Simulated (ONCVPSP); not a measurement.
# La: pseudopotential generation

- system: lanthanum (La, Z = 57), core [Kr] 4d10, reference valence 5s2 5p6 5d1 6s1.75 6p0.25, valence charge 11.
- method: ONCV potential, PBEsol, scalar-relativistic, made with ONCVPSP 4.0.1

## Input file
```
# ATOM AND REFERENCE CONFIGURATION
# atsym  z   nc   nv     iexc    psfile
  La 57.00    9    5  -116133      upf
#
#   n    l    f
    1    0    2.00
    2    0    2.00
    2    1    6.00
    3    0    2.00
    3    1    6.00
    3    2   10.00
    4    0    2.00
    4    1    6.00
    4    2   10.00
    5    0    2.00
    5    1    6.00
    5    2    1.00
    6    0    1.75
    6    1    0.25
#
# PSEUDOPOTENTIAL AND OPTIMIZATION
# lmax
    3
#
#   l,   rc,      ep,       ncon, nbas, qcut
    0    2.00    0.00    5    8    7.20
    1    2.80    0.00    4    8    4.80
    2    3.80    0.00    4    8    4.10
    3    3.95    0.06    4    7    2.70
#
# LOCAL POTENTIAL
# lloc, lpopt,  rc(5),   dvloc0
    4    5    1.85   -1.00
#
# VANDERBILT-KLEINMAN-BYLANDER PROJECTORs
# l, nproj, debl
    0    2    3.90
    1    2    3.60
    2    3    2.30
    3    2    1.60
#
# MODEL CORE CHARGE
# icmod, fcfact, rcfact
    4    0.30    0.00
#
# LOG DERIVATIVE ANALYSIS
# epsh1, epsh2, depsh
   -3.00    5.00    0.02
#
# OUTPUT GRID
# rlmax, drl
    6.00    0.01
#
# TEST CONFIGURATIONS
# ncnf
    4
# nvcnf
#   n    l    f
    5
    5    0    2.00
    5    1    6.00
    5    2    1.00
    6    0    2.00
    6    1    0.00
#
    5
    5    0    2.00
    5    1    6.00
    5    2    1.00
    6    0    1.00
    6    1    0.00
#
    5
    5    0    2.00
    5    1    6.00
    5    2    1.00
    6    0    0.00
    6    1    0.00
#
    5
    5    0    2.00
    5    1    6.00
    5    2    1.00
    6    0    1.50
    6    1    0.00
#
```

Hardware: 1 CPU thread, shared host.

Launched with:
```bash
oncvpsp.x < La.dat > La.out
```

## Output (extracts)
```
ONCVPSP  (Optimized Norm-Conservinng Vanderbilt PSeudopotential)
scalar-relativistic version 4.0.1

#   n    l    f        energy (Ha)
    1    0    2.00    -1.4234819E+03
    2    0    2.00    -2.2662453E+02
    2    1    6.00    -2.0314168E+02
    3    0    2.00    -4.8472980E+01
    3    1    6.00    -4.0975484E+01
    3    2   10.00    -3.0197706E+01
    4    0    2.00    -9.7903797E+00
    4    1    6.00    -7.3518202E+00
    4    2   10.00    -3.8241044E+00
    5    0    2.00    -1.4418526E+00
    5    1    6.00    -8.3352829E-01
    5    2    1.00    -1.2233475E-01
    6    0    1.75    -1.4209523E-01
    6    1    0.25    -5.4369061E-02

Reference configufation results
  iterations    26
  all-electron total energy (Ha)   -8.48998257D+03

Begin loop to  construct optimized pseudo wave functions
and semi-local pseudopoentials for all angular momenta

Calculating optimized projector #   1

 for l=   0

    Fraction of norm inside rc  0.822930
    Optimizing pswf for qcut=   7.20 a_B^-1,  ecut=  25.90 Ha
    Residual kinetic energy error=  7.89D-07 Ha
 ERROR pspot:  first pseudo wave function has node,          program will stop
 ERROR pspot: try changing psp parameters for this l
```

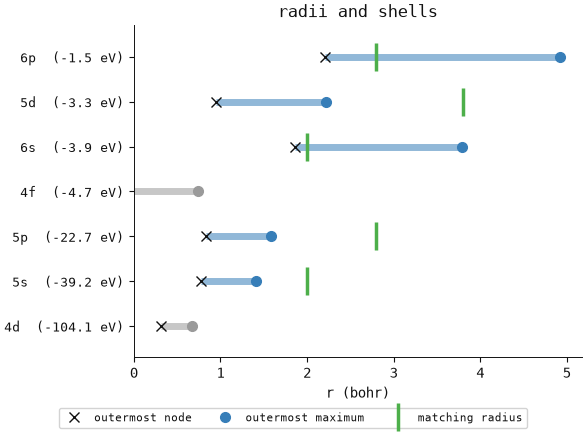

*Outer shells of the all-electron reference atom: each bar runs from the outermost node (or the nucleus) to the outermost maximum of u(r); the tick is the radius chosen for the pseudo-wave. Shells without a tick have no pseudo-wave of their own. Levels, nodes and maxima are from ld1.x, scalar-relativistic.*

- Radii against the shells: 5s: 2.00 bohr, outside the maximum; 5p: 2.80 bohr, outside the maximum; 6s: 2.00 bohr, between node and maximum; 5d: 3.80 bohr, outside the maximum; 6p: 2.80 bohr, between node and maximum.

## Outcome

- outcome: ended with an error

## What went wrong

The generator stopped with the message “ERROR pspot: first pseudo wave function has node, program will stop”. In words: the optimised pseudo-wave of the first projector has a node, so the radial equation cannot be inverted for a potential. It was at work on the s channel when it stopped.

The ONCVPSP run behind this lasted 0.19 s of wall time on one thread (processor not recorded).
